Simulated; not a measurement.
**Lattice dynamics of TlCl (model cell, started as zinc blende)**

Wanted: phonon frequencies of TlCl (model cell, started as zinc blende) and what follows from them.

Method: DFT PBEsol, scalar-relativistic, plane waves, PAW.

The structure was built from a prototype and need not be the compound's stable phase.

## 1. Set-up

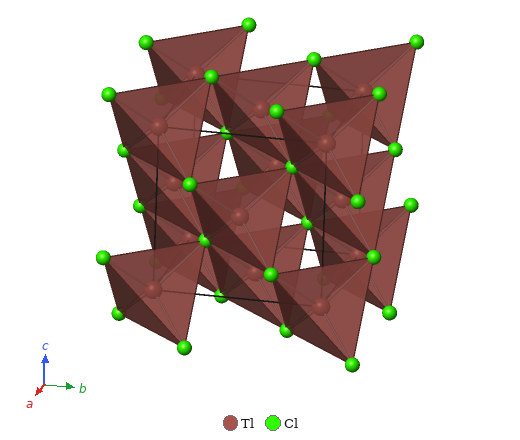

Start, viewed slightly off an axis; thallium brown, chlorine green. This picture shows the conventional cell, with its axes. Some periodic images of atoms are drawn too.

## 2. Bringing the structure to rest

The cell and atoms are relaxed, since residual forces and stress would shift the frequencies.

Contents of input.yaml:

```yaml
crystal:
  lattice:
    - [0.0, 3.59274, 3.59274]
    - [3.59274, 0.0, 3.59274]
    - [3.59274, 3.59274, 0.0]
  atoms:
    - { symbol: Tl, position: [0.0, 0.0, 0.0] }
    - { symbol: Cl, position: [0.25, 0.25, 0.25] }
kpoints:
  mp_grid: { grid: [6, 6, 6] }
hamiltonian:
  xc: pbesol
scf:
  occupations: { method: gaussian, width: 0.02 }
output:
  forces: true
  stress: true
  eigenvalues: true
  write_density: true
  write_potential: true
  elf: true
  volumetric_format: npy
relax:
  adjacent_minimum: "off"
  f_tol: 0.005
  max_steps: 80
  cell: { stress_tol: 0.05 }
```

Started as:

```bash
> dft run input.yaml --threads 4 --pin off --max-ram 7168MiB --backend cpu --events-out ev --progress --plain --runs-dir out
```

Numbers of over 12 decimals in the logs are rounded to 6 here.

The program printed:

```text
Engine: dft, aarch64-unknown-linux-gnu
Pseudopotentials: kind: paw
Pseudopotential: Tl, paw, valence charge 13, recommended cutoff 420 eV (normal), Tl.paw
Pseudopotential: Cl, paw, valence charge 7, recommended cutoff 420 eV (normal), Cl.paw
Functional definition: PBEsol
  exchange = pbesol_x
  correlation = pbesol_c
Crystal: 2 atoms, lattice volume = 92.749 Å³
Basis set: ecut = 420 eV, 1837 PW (Γ), exchange–correlation on 72×72×72 points (8 copies of the dense FFT grid, shifted against one another)
Bands: 14, of which v1, the nominal top of the filled ones, is band 10 counted from 1 (9 counted from 0)
Symmetry: 24 space group operations
Space group: F-43m (ITA 216), of the structure as read, at distance tolerance 4.5e-5 Å
k-points: 16 of 216 (time reversal used)
Non-local potential: Tl, projectors of the file, l = 0: 2, l = 1: 2, l = 2: 2, l = 3: 1
Non-local potential: Cl, projectors of the file, l = 0: 2, l = 1: 2, l = 2: 2
PAW form: soft (Blöchl's): semilocal exchange-correlation on the pseudo side does not see the compensation charge
PAW frozen core: Tl, regenerated for the run's functional, and the local potential with it (the file was generated under x = pbe(κ = 0.804, μ = 0.219515), c = pbe(β = 0.066725))
PAW frozen core: Cl, regenerated for the run's functional, and the local potential with it (the file was generated under x = pbe(κ = 0.804, μ = 0.219515), c = pbe(β = 0.066725))
PAW one-centre angular grid: Tl, 590 points (default); XC on 64 Gauss nodes
PAW one-centre angular grid: Cl, 110 points (default); XC on 64 Gauss nodes
Initial density: superposition of atomic densities (neutral atoms: chi_scale 0, normalization atom), corrected by the library's trained network
Initial wavefunctions: pseudopotential atomic-orbital guess
Functional: x = pbesol(κ = 0.804, μ = 0.123457), c = pbesol(β = 0.046)
SCF iter   1: F=—  HF=-12358.106908 eV  |F-HF|=—  |Δ(HF+E_count)|=         —  Δρ=2.17e-3  dr2=7.02e-3  ethr=1.77e-3  ⟨swp⟩=6.1  Hψ=1207  notcnv=0
preconditioner: auto → none  [insulator: Δε(μ)=3.137 eV  Ē_g=12.455 eV  σ=0.020 eV  W_gap=1.00  n_scr=14 (ndim 8)  ℏωp=17.2 eV  f_vac=0.287  D(μ)=0.00/eV (n_scr^D=0)  ε∞_Penn≈2.9]
SCF iter   2: F=—  HF=-12358.105034 eV  |F-HF|=—  |Δ(HF+E_count)|=   1.87e-3  Δρ=7.77e-4  dr2=6.00e-4  ethr=3.51e-5  ⟨swp⟩=2.2  Hψ=577  notcnv=0
SCF iter   3: F=—  HF=-12358.105124 eV  |F-HF|=—  |Δ(HF+E_count)|=   8.98e-5  Δρ=2.91e-4  dr2=5.82e-5  ethr=3.00e-6  ⟨swp⟩=2.0  Hψ=442  notcnv=0
SCF iter   4: F=—  HF=-12358.105297 eV  |F-HF|=—  |Δ(HF+E_count)|=   1.73e-4  Δρ=8.14e-5  dr2=5.09e-6  ethr=2.91e-7  ⟨swp⟩=2.0  Hψ=352  notcnv=0
SCF iter   5: F=—  HF=-12358.105315 eV  |F-HF|=—  |Δ(HF+E_count)|=   1.86e-5  Δρ=1.18e-5  dr2=1.40e-7  ethr=2.55e-8  ⟨swp⟩=2.0  Hψ=402  notcnv=0
SCF iter   6: F=-12358.105316 eV  HF=-12358.105316 eV  |F-HF|=1.59e-8  |Δ(HF+E_count)|=   1.19e-6  Δρ=3.12e-6  dr2=1.30e-8  ethr=5.00e-10  ⟨swp⟩=10.9  Hψ=1751  notcnv=0
SCF 1 converged in 6 iterations: F = -12358.105316 eV  dr2 = 1.30e-8
  greatest PAW one-centre occupation: 0.966 electrons in one spin orbital (limit 2), on the Tl atom at site 0 (counted from 0), in its partial waves of l = 2
relax step   1: F+E_penalty+E_count = -12358.10531643 eV  Δ(F+E_penalty+E_count) = +0.000e0 eV  max|allowed force component| = 3.146e-16 eV/Å  Δτ_max = 0.0000 Å  P = -0.847 GPa  Ω = 92.749 Å³  (6 SCF iters, dr2 threshold 1.00e-7 eV, accepted)
Crystal: 2 atoms, lattice volume = 89.690 Å³
Basis set: ecut = 420 eV, 1807 PW (Γ), exchange–correlation on 72×72×72 points (8 copies of the dense FFT grid, shifted against one another)
Initial density: handed on by an earlier stage of this run
Initial wavefunctions: those handed on with the density
iter 1 solved again at ethr=1.34e-5 eV; its pass at ethr=3.10e-3 eV (dr2=2.68e-3 eV) is discarded
SCF iter   1: F=—  HF=-12358.118970 eV  |F-HF|=—  |Δ(HF+E_count)|=         —  Δρ=1.08e-3  dr2=2.81e-3  ethr=1.34e-5  ⟨swp⟩=1.0  Hψ=1521  notcnv=0
preconditioner: auto → none  [insulator: Δε(μ)=3.120 eV  Ē_g=12.563 eV  σ=0.020 eV  W_gap=1.00  n_scr=14 (ndim 8)  ℏωp=17.5 eV  f_vac=0.274  D(μ)=0.00/eV (n_scr^D=0)  ε∞_Penn≈2.9]
SCF iter   2: F=—  HF=-12358.118158 eV  |F-HF|=—  |Δ(HF+E_count)|=   8.11e-4  Δρ=6.90e-4  dr2=4.80e-4  ethr=1.34e-5  ⟨swp⟩=2.9  Hψ=448  notcnv=0
SCF iter   3: F=—  HF=-12358.118048 eV  |F-HF|=—  |Δ(HF+E_count)|=   1.10e-4  Δρ=2.13e-4  dr2=4.70e-5  ethr=2.40e-6  ⟨swp⟩=2.0  Hψ=384  notcnv=0
SCF iter   4: F=—  HF=-12358.118056 eV  |F-HF|=—  |Δ(HF+E_count)|=   8.31e-6  Δρ=2.61e-5  dr2=1.02e-6  ethr=2.35e-7  ⟨swp⟩=2.2  Hψ=321  notcnv=0
SCF iter   5: F=-12358.118057 eV  HF=-12358.118057 eV  |F-HF|=1.79e-7  |Δ(HF+E_count)|=   9.22e-7  Δρ=9.21e-6  dr2=7.17e-8  ethr=1.00e-9  ⟨swp⟩=10.8  Hψ=1769  notcnv=0
SCF 2 converged in 5 iterations: F = -12358.118057 eV  dr2 = 7.17e-8
relax step   2: F+E_penalty+E_count = -12358.11805728 eV  Δ(F+E_penalty+E_count) = -1.274e-2 eV  max|allowed force component| = 3.331e-16 eV/Å  Δτ_max = 0.0000 Å  P = -0.451 GPa  Ω = 89.690 Å³  energy of the carried Pulay correction = +2.171e-4 eV  (5 SCF iters, dr2 threshold 2.00e-7 eV, accepted)
Crystal: 2 atoms, lattice volume = 86.442 Å³
Basis set: ecut = 420 eV, 1687 PW (Γ), exchange–correlation on 72×72×72 points (8 copies of the dense FFT grid, shifted against one another)
iter 1 solved again at ethr=1.55e-5 eV; its pass at ethr=3.10e-3 eV (dr2=3.10e-3 eV) is discarded
SCF iter   1: F=—  HF=-12358.123437 eV  |F-HF|=—  |Δ(HF+E_count)|=         —  Δρ=1.19e-3  dr2=3.26e-3  ethr=1.55e-5  ⟨swp⟩=1.0  Hψ=1549  notcnv=0
preconditioner: auto → none  [insulator: Δε(μ)=3.034 eV  Ē_g=12.638 eV  σ=0.020 eV  W_gap=1.00  n_scr=14 (ndim 8)  ℏωp=17.9 eV  f_vac=0.257  D(μ)=0.00/eV (n_scr^D=0)  ε∞_Penn≈3.0]
SCF iter   2: F=—  HF=-12358.122500 eV  |F-HF|=—  |Δ(HF+E_count)|=   9.38e-4  Δρ=7.59e-4  dr2=5.47e-4  ethr=1.55e-5  ⟨swp⟩=2.9  Hψ=448  notcnv=0
SCF iter   3: F=—  HF=-12358.122378 eV  |F-HF|=—  |Δ(HF+E_count)|=   1.22e-4  Δρ=2.39e-4  dr2=5.61e-5  ethr=2.73e-6  ⟨swp⟩=2.0  Hψ=384  notcnv=0
SCF iter   4: F=—  HF=-12358.122379 eV  |F-HF|=—  |Δ(HF+E_count)|=   1.32e-6  Δρ=2.99e-5  dr2=1.25e-6  ethr=2.80e-7  ⟨swp⟩=2.1  Hψ=311  notcnv=0
SCF iter   5: F=-12358.122380 eV  HF=-12358.122380 eV  |F-HF|=2.20e-7  |Δ(HF+E_count)|=   1.20e-6  Δρ=1.04e-5  dr2=8.74e-8  ethr=1.00e-9  ⟨swp⟩=10.9  Hψ=1813  notcnv=0
SCF 3 converged in 5 iterations: F = -12358.122380 eV  dr2 = 8.74e-8
relax step   3: F+E_penalty+E_count = -12358.12238041 eV  Δ(F+E_penalty+E_count) = -4.323e-3 eV  max|allowed force component| = 4.025e-16 eV/Å  Δτ_max = 0.0000 Å  P = +0.068 GPa  Ω = 86.442 Å³  energy of the carried Pulay correction = +4.617e-4 eV  (5 SCF iters, dr2 threshold 2.00e-7 eV, accepted)
[...]
relax step   4: F+E_penalty+E_count = -12358.12243383 eV  Δ(F+E_penalty+E_count) = -5.342e-5 eV  max|allowed force component| = 4.025e-16 eV/Å  Δτ_max = 0.0000 Å  P = +0.003 GPa  Ω = 86.809 Å³  energy of the carried Pulay correction = +4.332e-4 eV  (5 SCF iters, dr2 threshold 1.17e-8 eV, accepted)
Initial wavefunctions: pseudopotential atomic-orbital guess (no wavefunctions were taken with the density)
iter 1 solved again at ethr=1.60e-7 eV; its pass at ethr=3.10e-3 eV (dr2=3.20e-5 eV) is discarded
SCF iter   1: F=—  HF=-12358.122022 eV  |F-HF|=—  |Δ(HF+E_count)|=         —  Δρ=5.88e-5  dr2=5.39e-7  ethr=1.60e-7  ⟨swp⟩=3.1  Hψ=1950  notcnv=0
preconditioner: auto → none  [insulator: Δε(μ)=3.090 eV  Ē_g=12.626 eV  σ=0.020 eV  W_gap=1.00  n_scr=14 (ndim 8)  ℏωp=17.8 eV  f_vac=0.264  D(μ)=0.00/eV (n_scr^D=0)  ε∞_Penn≈3.0]
SCF iter   2: F=—  HF=-12358.122026 eV  |F-HF|=—  |Δ(HF+E_count)|=   4.14e-6  Δρ=2.77e-5  dr2=9.47e-8  ethr=2.69e-9  ⟨swp⟩=2.0  Hψ=309  notcnv=0
SCF iter   3: F=—  HF=-12358.122026 eV  |F-HF|=—  |Δ(HF+E_count)|=   1.58e-7  Δρ=7.38e-6  dr2=9.36e-9  ethr=4.74e-10  ⟨swp⟩=2.2  Hψ=306  notcnv=0
SCF iter   4: F=—  HF=-12358.122026 eV  |F-HF|=—  |Δ(HF+E_count)|=   1.37e-8  Δρ=1.53e-6  dr2=2.07e-9  ethr=4.68e-11  ⟨swp⟩=2.0  Hψ=384  notcnv=0
SCF iter   5: F=—  HF=-12358.122026 eV  |F-HF|=—  |Δ(HF+E_count)|=  2.02e-10  Δρ=4.55e-7  dr2=4.77e-11  ethr=1.03e-11  ⟨swp⟩=2.0  Hψ=384  notcnv=0
SCF iter   6: F=-12358.122026 eV  HF=-12358.122026 eV  |F-HF|=1.82e-12  |Δ(HF+E_count)|=  8.00e-11  Δρ=4.22e-8  dr2=5.26e-13  ethr=1.00e-12  ⟨swp⟩=5.1  Hψ=833  notcnv=0
SCF 5 converged in 6 iterations: F = -12358.122026 eV  dr2 = 5.26e-13
relax step   5: F+E_penalty+E_count = -12358.12202642 eV  Δ(F+E_penalty+E_count) = +4.074e-4 eV  max|allowed force component| = 4.210e-16 eV/Å  Δτ_max = 0.0000 Å  P = +0.002 GPa  Ω = 86.809 Å³  stress off target by 1.66e-3 GPa  SCF on the basis re-selected at this cell (its energy is not comparable with the rows above)  (6 SCF iters)
basis re-selected at this cell: Δ(F+E_penalty+E_count) = +4.074e-4 eV, ΔP = -0.002 GPa vs the last step (what re-selecting the basis moved, of the pressure what is left beyond the Pulay correction that the steps carried, after the strain that the cell walked since its last selection, with what the two solves' SCF thresholds leave and, on support functions, any second-order correction that the steps lacked; it is no m [...]
SCF converged after 6 iterations
Free energy (F): -12358.122026 eV
Harris-Foulkes:  -12358.122026 eV  (|F-HF|=1.82e-12)
Internal energy: -12358.122026 eV  (E = F + TS)
E sigma→0 (E₀):  -12358.122026 eV
Fermi energy:    2.819679 eV
--- Per-component energies (eV) ---
  E_band       = -112.872853
  E_kinetic    = 491.594738
  E_local      = -1644.550766  (includes V_loc(G=0)·N_el)
  E_nonlocal   = 348.914031
  E_hartree    = 610.442191
  E_xc         = -334.636674
  E_vxc        = -262.910987  (∫ρ·V_xc dr)
  E_paw        = -10656.664100  (= ΣΔE_a)
  E_vpaw       = -266.804390  (= ΣTr[D̂ρ^β])
  E_aug_tail   = 0.000128  (compensation charges beyond the density's cutoff)
  E_ewald      = -1173.338271
  E_core_change = 0.116697  (= ΣΔE_core)
  E_smearing   = -0.000000  (= −TS)
  E_closure    = -0.000000  (closes the sum)
  Σ components = -12358.122026   (vs F -12358.122026, Δ=0.00e0)
--- Forces (eV/Å), atoms counted from 1 ---
  atom   1  Tl    -0.00000000     0.00000000     0.00000000
  atom   2  Cl     0.00000000    -0.00000000    -0.00000000
  max |Σ_I F_I| component: 3.05e-16 eV/Å
--- Stress (GPa, compression-positive) ---
        0.001662      -0.000000      -0.000000
       -0.000000       0.001662       0.000000
       -0.000000      -0.000000       0.001662
  P = ⅓ Tr σ = 0.0017 GPa (0.017 kbar)
--- Band table (eV; the first three rows and the last of 16) ---
  k-point 0: bands = [... 6 lower, -2.1810, -0.2151, -0.2151, -0.2151, 6.3114, 6.3114, 6.3114, 8.3292]
  k-point 1: bands = [... 6 lower, -2.4583, -0.2649, -0.2649, 0.0440, 5.6940, 6.4176, 6.4176, 9.4029]
  k-point 2: bands = [... 6 lower, -2.8979, -0.3606, -0.3606, 0.3848, 5.3319, 6.5770, 6.5770, 9.9535]
  k-point 15: bands = [... 6 lower, -3.1866, -0.7778, -0.7375, 1.2747, 4.9392, 6.3439, 7.2647, 8.7335]
--- Relaxed structure (4 steps of the walk, 4 accepted, 1 SCFs on fresh bases) ---
  F+E_penalty+E_count = -12358.12202642 eV   max|allowed force component| = 4.210e-16 eV/Å   (the final SCF, on the basis selected at the relaxed cell)
  cell:  # Å, volume = 86.8094 Å³
    - [0, 3.514355, 3.514355]
    - [3.514355, 0, 3.514355]
    - [3.514355, 3.514355, 0]
  atoms:
    - { symbol: Tl, position: [0, 0, 0] }
    - { symbol: Cl, position: [0.25, 0.25, 0.25] }
```

It took 7.9 s on 4 threads of Arm Neoverse N1, shared host; peak memory 0.38 GiB.

Step by step:

```csv
step,energy less that of the first step (eV),largest force component (eV/Å),pressure (GPa),volume (Å³)
1,0.0000,0.0000,-0.85,92.75
2,-0.0127,0.0000,-0.45,89.69
3,-0.0171,0.0000,0.07,86.44
4,-0.0171,0.0000,0.00,86.81
5*,-0.0167,0.0000,0.00,86.81
```

Relaxation steps marked * repeat the geometry before them on a plane-wave basis chosen anew for their cell, so energy and pressure can jump there.

Forces are held to the 24 operations that the run works with; a distortion that breaks them can't arise in this run.

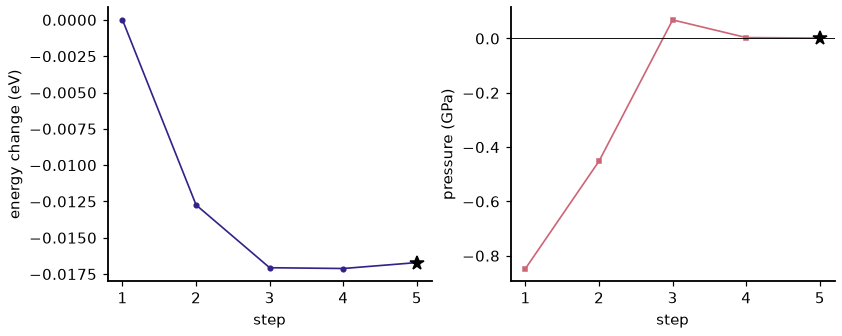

Energy and pressure along the relaxation. Stars mark steps on a basis chosen anew.

```csv
"conventional cell, symmetrised",before,after,change
a (Å),7.185,7.029,-2.2 %
b (Å),7.185,7.029,-2.2 %
c (Å),7.185,7.029,-2.2 %
volume (Å³/atom),46.37,43.40,-6.4 %
```

Final coordinates:

```xyz
2
Lattice="0.0000 3.5144 3.5144 3.5144 0.0000 3.5144 3.5144 3.5144 0.0000" Properties=species:S:1:pos:R:3 pbc="T T T"
Tl    0.0000    0.0000    0.0000
Cl    1.7572    1.7572    1.7572
```

This step gave:

- pressure: 0.001662 GPa
- gap on the k-mesh: 3.090 eV
- volume per atom: 43.40 Å³
- direct gap on mesh: 3.163 eV

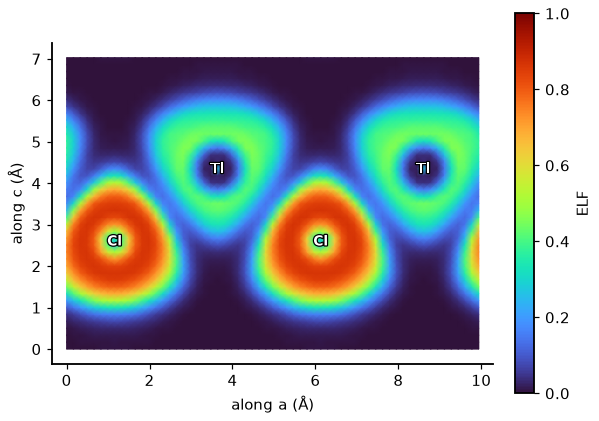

ELF in the ac plane of a cell with a along [110], b along [-110] and c along [001] of the cube at fractional y = 0.000, with atoms of Tl and Cl within 0.2 Å of it. It is the smooth field of the valence electrons, not physical close to the nuclei. The map starts off the cell's origin, so that atoms lie inside it.

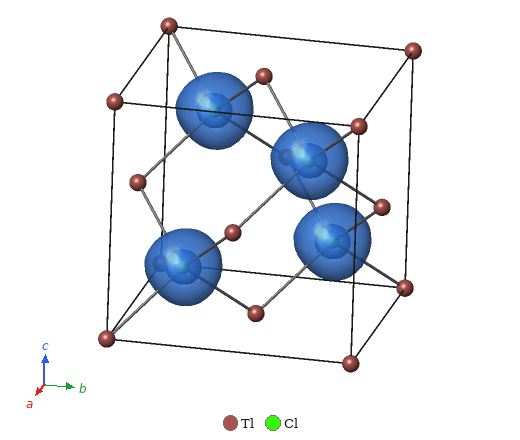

Surface of ELF = 0.79. Bonds to atoms that aren't drawn are left out.

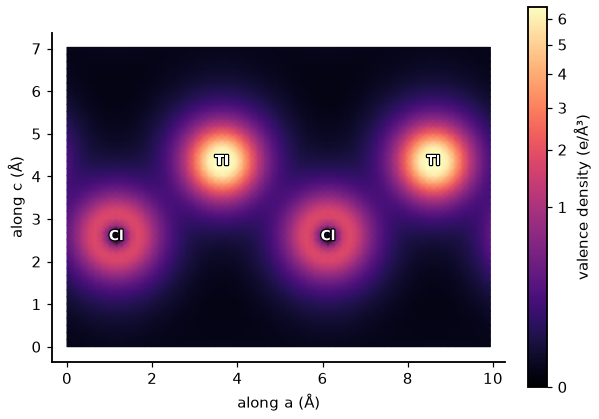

Valence density in the ac plane of a cell with a along [110], b along [-110] and c along [001] of the cube at fractional y = 0.000, with atoms of Tl and Cl within 0.2 Å of it. It is the smooth field of the valence electrons, not physical close to the nuclei. The map starts off the cell's origin, so that atoms lie inside it. The colour scale is stretched toward low values.

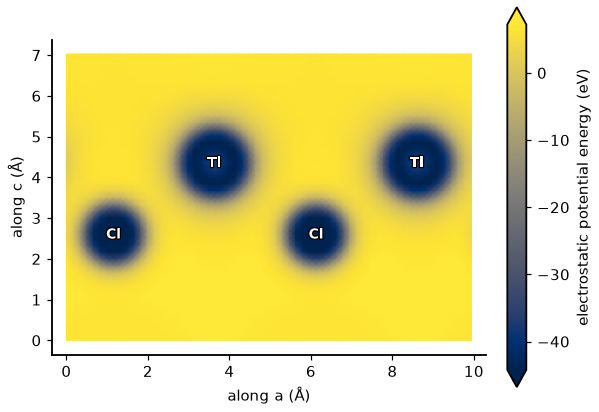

Electrostatic potential energy in the ac plane of a cell with a along [110], b along [-110] and c along [001] of the cube at fractional y = 0.000, with atoms of Tl and Cl within 0.2 Å of it. With pseudopotentials it is smooth inside the atoms' cores, unlike the true potential. The map starts off the cell's origin, so that atoms lie inside it.

In this step the volume went from 46.37 to 43.40 Å³/atom.

## 3. Relaxing to small forces for the phonons

Phonons need a cell at rest on their own settings, so the relaxation is repeated with tight tolerances on forces and stress, using the mesh and the filling of the phonon run that follows.

Contents of input.yaml:

```yaml
crystal:
  lattice:
    - [0.0, 3.5143545405, 3.5143545405]
    - [3.5143545405, 0.0, 3.5143545405]
    - [3.5143545405, 3.5143545405, 0.0]
  atoms:
    - { symbol: Tl, position: [0.0, 0.0, 0.0] }
    - { symbol: Cl, position: [0.25, 0.25, 0.25] }
kpoints:
  mp_grid: { grid: [8, 8, 8] }
hamiltonian:
  xc: pbesol
scf:
  occupations: { method: fixed }
output:
  forces: true
  stress: true
  eigenvalues: true
relax:
  adjacent_minimum: "off"
  f_tol: 0.001
  max_steps: 60
  cell: { stress_tol: 0.01 }
```

The program printed:

```text
[...]
Crystal: 2 atoms, lattice volume = 86.809 Å³
Basis set: ecut = 420 eV, 1687 PW (Γ), exchange–correlation on 72×72×72 points (8 copies of the dense FFT grid, shifted against one another)
Bands: 14, of which v1, the nominal top of the filled ones, is band 10 counted from 1 (9 counted from 0)
Symmetry: 24 space group operations
[...]
k-points: 29 of 512 (time reversal used)
[...]
k-point 28: bands = [... 6 lower, -3.1812, -0.8035, -0.7505, 1.2979, 5.4590, 5.7189, 7.2506, 8.8567]
--- Relaxed structure (1 steps of the walk, 1 accepted, 1 SCFs on fresh bases) ---
[...]
cell:  # Å, volume = 86.8094 Å³
    - [0.0, 3.5143545405, 3.5143545405]
    - [3.5143545405, 0.0, 3.5143545405]
    - [3.5143545405, 3.5143545405, 0.0]
  atoms:
    - { symbol: Tl, position: [0.0, 0.0, 0.0] }
    - { symbol: Cl, position: [0.250000, 0.250000, 0.250000] }
[key lines of the parts left out:]
SCF converged after 5 iterations
Free energy (F): -12358.122028 eV
Fermi energy:    1.297947 eV
P = ⅓ Tr σ = 0.0017 GPa (0.017 kbar)
```

It took 5.6 s on 4 threads; peak memory 0.39 GiB.

Little changed from the start: no atom moved by 0.005 Å and no cell edge by 0.1 %.

Numbers from this step:

```
pressure          : 0.001667 GPa
gap on the k-mesh : 3.067 eV
```

The forces vanish by symmetry and the pressure is 0.002 GPa, within the tolerances set. The cell now holds 43.40 Å³/atom.

(Part 1 of 3 ends here.)

[Logs are printed without paths, hosts, clocks, repeated set-up lines and the standing remarks that a program may print on its own settings, such as how far it seeks lower states.]

[Hosts, paths, dates, database ids (printed as entryN), source tags and the programs' standing remarks are cut or masked in the printed files.]
